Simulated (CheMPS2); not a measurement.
# DMRG/STO-3G run of [CF3]+ (SMILES F[C+](F)F)

What is the vertical ionisation energy of [CF3]+ at DMRG/STO-3G? 

The results are computed with CheMPS2 1.8.12.

5 further runs of the same task are left out: 2 that didn't finish, 3 set aside as unsound or not needed.

### 1 The system as given

[CF3]+: 4 atoms, total charge +1, spin state singlet. SMILES: `F[C+](F)F`. The coordinates come from a PBE0-D4/def2-TZVP relaxation.

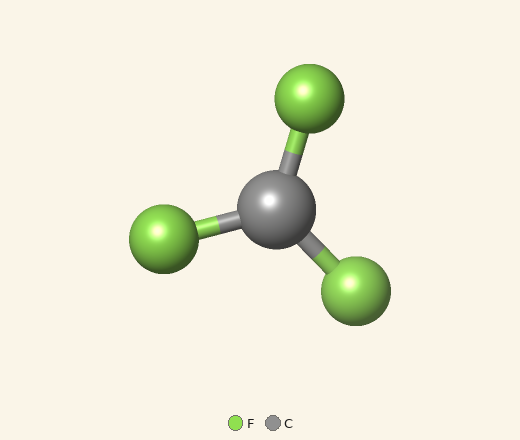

Viewed from a chosen angle; fluorine green, carbon grey.

### 2 A single-point energy at DMRG/STO-3G

prepare.py

```python
from pyscf import ao2mo, cc, dft, gto, mcscf, mp, scf
from pyscf.tools import fcidump

mol = gto.M(atom="""
F      1.32016267    -0.21656261     1.89993065
C      0.00000000     0.00000000     0.00000000
F     -1.15178807    -1.83945941    -0.83034566
F     -0.16818563     2.05602202    -1.06958499
""", basis="sto-3g", unit="bohr", charge=1, spin=0, verbose=3)
print("nao: %d" % (mol.nao))
mf = scf.RHF(mol)
mf.conv_tol = 1e-10
mf.max_cycle = 200
mf.kernel()
if not mf.converged:
    mf = mf.newton().run(mf.mo_coeff, mf.mo_occ)
print(f"SCF energy: {mf.e_tot:.10f}")
ref = mf
pt = mp.MP2(ref, frozen=4).run()
mycc = cc.CCSD(ref, frozen=4)
mycc.max_cycle = 150
mycc.kernel()
print("E(MP2): %.10f" % (pt.e_tot))
if mycc.converged:
    print(f"CCSD total energy: {mycc.e_tot:.10f}")
    print(f"E(CCSD(T)): {mycc.e_tot + mycc.ccsd_t():.10f}")
    print(f"T1 diagnostic: {mycc.get_t1_diagnostic():.4f}")
ks = dft.RKS(mol, xc="m062x").set(conv_tol=1e-9, verbose=3).run()
if ks.converged:
    print("E(M06-2X): %.8f" % (ks.e_tot))
ks = dft.RKS(mol, xc="pbe0").set(conv_tol=1e-9, verbose=3).run()
if ks.converged:
    print("E(PBE0): %.8f" % (ks.e_tot))
ks = dft.RKS(mol, xc="bhandhlyp").set(conv_tol=1e-9, verbose=3).run()
if ks.converged:
    print("E(BHLYP): %.8f" % (ks.e_tot))
ks = dft.RKS(mol, xc="r2scan").set(conv_tol=1e-9, verbose=3).run()
if ks.converged:
    print("E(r2SCAN): %.8f" % (ks.e_tot))
cas = mcscf.CASCI(mf, 16, 24)
h1, ecore = cas.get_h1eff()
fcidump.from_integrals("FCIDUMP", h1, cas.get_h2eff(), 16, 24, nuc=ecore, ms=0)
```

chemps2.input

```
FCIDUMP = FCIDUMP
GROUP = 0
MULTIPLICITY = 1
NELECTRONS = 24
IRREP = 0
EXCITATION = 0
SWEEP_STATES = 75, 100, 100
SWEEP_ENERGY_CONV = 1e-05, 1e-05, 1e-07
SWEEP_MAX_SWEEPS = 2, 2, 6
SWEEP_NOISE_PREFAC = 0.05, 0.005, 0.0
SWEEP_DVDSON_RTOL = 3e-04, 3e-04, 3e-05
NOCC = 0
NACT = 16
NVIR = 0
MOLCAS_FIEDLER = TRUE
PRINT_CORR = TRUE
TMP_FOLDER = .
```

Started as:

```sh
$ python prepare.py && chemps2 --file=chemps2.input
```

What it wrote:

```text
$ python prepare.py
nao: 20
converged SCF energy = -331.210970541067
SCF energy: -331.2109705411
E(RMP2) = -331.350329816094  E_corr = -0.139359275026723
E(SCS-RMP2) = -331.348352402553  E_corr = -0.137381861485202
E(CCSD) = -331.3650164217386  E_corr = -0.1540458806711048
E(MP2): -331.3503298161
CCSD total energy: -331.3650164217
CCSD(T) correction = -0.0124167428848615
E(CCSD(T)): -331.3774331646
T1 diagnostic: 0.0161
converged SCF energy = -332.510697451213
E(M06-2X): -332.51069745
converged SCF energy = -332.228883360385
E(PBE0): -332.22888336
converged SCF energy = -332.396428775707
E(BHLYP): -332.39642878
converged SCF energy = -332.42039920034
E(r2SCAN): -332.42039920

$ chemps2 --file=chemps2.input

Running chemps2 version 1.8.12 () with the following options:

   FCIDUMP            = FCIDUMP
   GROUP              = c1
   MULTIPLICITY       = 1
   NELECTRONS         = 24
   IRREP              = A
   EXCITATION         = 0
   SWEEP_STATES       = [ 75 ; 100 ; 100 ]
   SWEEP_ENERGY_CONV  = [ 1e-05 ; 1e-05 ; 1e-07 ]
   SWEEP_MAX_SWEEPS   = [ 2 ; 2 ; 6 ]
   SWEEP_NOISE_PREFAC = [ 0.05 ; 0.005 ; 0 ]
   SWEEP_DVDSON_RTOL  = [ 0.0003 ; 0.0003 ; 3e-05 ]
   NOCC               = [ 0 ]
   NACT               = [ 16 ]
   NVIR               = [ 0 ]
   MOLCAS_2RDM        =
[... 48 lines left out ...]
***     Minimum energy           = -331.234022467576
[... 34 lines left out ...]
***     Maximum discarded weight = 5.80801452691912e-06
[... 13 lines left out ...]
***     Minimum energy           = -331.377569158961
[... 14 lines left out ...]
***     Minimum energy           = -331.377928964914
[... 7 lines left out ...]
***     Maximum discarded weight = 2.88509913600628e-05
[... 13 lines left out ...]
***     Minimum energy           = -331.378126127826
[... 14 lines left out ...]
***     Minimum energy           = -331.378124783366
[... 7 lines left out ...]
***     Maximum discarded weight = 2.90728730262709e-05
[... 13 lines left out ...]
***     Minimum energy           = -331.378126274918
[... 8 lines left out ...]
***     Maximum discarded weight = 2.90509979920269e-05
[... 14 lines left out ...]
***     Maximum discarded weight during the last sweep     = 2.90844021452661e-05
[... 89 lines left out ...]
   Columns 9 to 16

    0.000270    0.000037    0.000244    0.000244    0.000451    0.001458    0.000779    0.000778
    0.000358    0.000129    0.000713    0.000186    0.000532    0.001271    0.000818    0.000929
    0.000403    0.000130    0.000196    0.000724    0.000532    0.001271    0.000946    0.000830
[... 12 lines of this table left out ...]
    0.005215    0.002825    0.002054    0.002101    0.006514    0.005304    0.002518   -0.000294

--------------------------------------------------------
Two-orbital mutual information = 0.5 * ( s1(i) + s1(j) - s2(i,j) ) * ( 1 - delta(i,j) )
Hamiltonian index order is used!

   Columns 1 to 8

    0           0.000900    0.000812    0.001625    0.000601    0.000604    0.001205    0.000494
    0.000900    0           0.000335    0.000370    0.000539    0.000609    0.000388    0.000735
    0.000812    0.000335    0           0.000342    0.000578    0.000574    0.000388    0.000613
[... 12 lines of this table left out ...]
    0.002021    0.002522    0.002061    0.004352    0.018575    0.002273    0.002795    0.015695

   Columns 9 to 16

    0.000508    0.000175    0.000295    0.000295    0.001401    0.004613    0.002030    0.002021
    0.000609    0.000256    0.001215    0.000182    0.001594    0.003566    0.002070    0.002522
    0.000730    0.000287    0.000197    0.001243    0.001595    0.003564    0.002573    0.002061
[... 12 lines of this table left out ...]
    0.010584    0.006510    0.004514    0.004602    0.011811    0.008284    0.003765    0

--------------------------------------------------------
```

It took 32 s on 1 thread of Intel Xeon 6975P-C (Granite Rapids), shared host; peak memory 0.19 GiB.

### 3 Doublet [CF3]2+: a single-point energy at DMRG/STO-3G

integrals.py

```python
from pyscf import ao2mo, cc, dft, gto, mcscf, mp, scf
from pyscf.tools import fcidump

mol = gto.M(atom=[
    ("F", (0.698600, -0.114600, 1.005400)),
    ("C", (0.000000, 0.000000, -0.000000)),
    ("F", (-0.609500, -0.973400, -0.439400)),
    ("F", (-0.089000, 1.088000, -0.566000)),
], basis="sto-3g", charge=2, spin=1, verbose=4)
print("basis functions = %d" % (mol.nao))
mf = scf.ROHF(mol)
mf.conv_tol = 1e-10
mf.max_cycle = 200
mf.kernel()
if not mf.converged:
    mf = mf.newton().run(mf.mo_coeff, mf.mo_occ)
print(f"reference energy = {mf.e_tot:.10f}")
ref = scf.UHF(mol).run(mf.make_rdm1(), conv_tol=1e-10)
pt = mp.MP2(ref, frozen=4).run()
mycc = cc.CCSD(ref, frozen=4)
mycc.max_cycle = 150
mycc.kernel()
print(f"MP2 total energy = {pt.e_tot:.10f}")
if mycc.converged:
    print(f"E(CCSD) = {mycc.e_tot:.10f}")
    print("E(CCSD(T)) = %.10f" % (mycc.e_tot + mycc.ccsd_t()))
ks = dft.UKS(mol, xc="m062x").set(conv_tol=1e-9, verbose=3).run(mf.make_rdm1())
if ks.converged:
    print(f"E(M06-2X) = {ks.e_tot:.8f}")
ks = dft.UKS(mol, xc="pbe0").set(conv_tol=1e-9, verbose=3).run(mf.make_rdm1())
if ks.converged:
    print("E(PBE0) = %.8f" % (ks.e_tot))
ks = dft.UKS(mol, xc="bhandhlyp").set(conv_tol=1e-9, verbose=3).run(mf.make_rdm1())
if ks.converged:
    print(f"E(BHLYP) = {ks.e_tot:.8f}")
ks = dft.UKS(mol, xc="r2scan").set(conv_tol=1e-9, verbose=3).run(mf.make_rdm1())
if ks.converged:
    print("E(r2SCAN) = %.8f" % (ks.e_tot))
occ_no, mo = mcscf.addons.make_natural_orbitals(cc.CCSD(mf.to_uhf(), frozen=4).run())
mf.mo_coeff = mo
cas = mcscf.CASCI(mf, 16, 23)
h1, ecore = cas.get_h1eff()
fcidump.from_integrals("FCIDUMP", h1, cas.get_h2eff(), 16, 23, nuc=ecore, ms=1)
```

dmrg.input

```
FCIDUMP = FCIDUMP
GROUP = 0
MULTIPLICITY = 2
NELECTRONS = 23
IRREP = 0
EXCITATION = 0
SWEEP_STATES = 100, 150, 200, 200
SWEEP_ENERGY_CONV = 1e-05, 1e-05, 1e-05, 1e-07
SWEEP_MAX_SWEEPS = 2, 3, 2, 6
SWEEP_NOISE_PREFAC = 0.05, 0.05, 0.005, 0.0
SWEEP_DVDSON_RTOL = 3e-05, 3e-05, 3e-05, 3e-06
NOCC = 0
NACT = 16
NVIR = 0
MOLCAS_FIEDLER = TRUE
PRINT_CORR = FALSE
TMP_FOLDER = .
```

Started as:

```sh
$ python integrals.py && chemps2 --file=dmrg.input
```

What it wrote:

```text
$ python integrals.py

[INPUT] verbose = 4
[INPUT] num. atoms = 4
[INPUT] num. electrons = 31
[INPUT] charge = 2
[INPUT] spin (= nelec alpha-beta = 2S) = 1
[INPUT] symmetry False subgroup None
[INPUT] Mole.unit = angstrom
[INPUT] Symbol           X                Y                Z      unit          X                Y                Z       unit  Magmom
[INPUT]  1 F      0.698600000000  -0.114600000000   1.005400000000 AA    1.320162670621  -0.216562613875   1.899930645638 Bohr   0.0
[INPUT]  2 C      0.000000000000   0.000000000000   0.000000000000 AA    0.000000000000   0.000000000000   0.000000000000 Bohr   0.0
[INPUT]  3 F     -0.609500000000  -0.973400000000  -0.439400000000 AA   -1.151788072922  -1.839459409652  -0.830345659134 Bohr   0.0
[INPUT]  4 F     -0.089000000000   1.088000000000  -0.566000000000 AA   -0.168185625086   2.056022023527  -1.069584986504 Bohr   0.0

nuclear repulsion = 130.09279207813
number of shells = 12
number of NR pGTOs = 60
number of NR cGTOs = 20
basis = sto-3g
ecp = {}
CPU time:         0.36
basis functions = 20

[... 42 lines left out ...]
reference energy = -330.2825961154
[... 125 lines left out ...]
converged SCF energy = -331.625752847148  <S^2> = 0.7548616  2S+1 = 2.0048557
[... 66 lines left out ...]
UCCSD converged
[... 127 lines left out ...]
***     Minimum energy           = -330.555646018231
[... 21 lines left out ...]
***     Minimum energy           = -330.55882317657
[... 15 lines left out ...]
***     Maximum discarded weight = 5.43903937523326e-05
[... 20 lines left out ...]
***     Minimum energy           = -330.559164521298
[... 21 lines left out ...]
***     Minimum energy           = -330.559513518599
[... 15 lines left out ...]
***     Maximum discarded weight = 2.49388904092293e-05
[... 21 lines left out ...]
***     Maximum discarded weight = 2.50596381559781e-05
[... 22 lines left out ...]
***     Maximum discarded weight during the last sweep     = 2.51093595977984e-05
******************************************************************
```

It took 2.4 min on 1 thread of Intel Xeon 6975P-C (Granite Rapids), shared host; peak memory 0.2 GiB.

### 4 Outcome

Level: DMRG/STO-3G, 4 core orbitals frozen.

```
                                            quantity          value
                    run 1, DMRG/STO-3G: total energy  -331.37813 Eh
  run 1, DMRG/STO-3G: T1 diagnostic of the CCSD step          0.016
                       doublet [CF3]2+: total energy  -330.55953 Eh
vertical ionisation energy (to the doublet dication)      22.275 eV
```

In words: Removing an electron at fixed nuclei costs 22.28 eV (514 kcal/mol). In a minimal basis such a difference can be off by several eV, whatever the method.
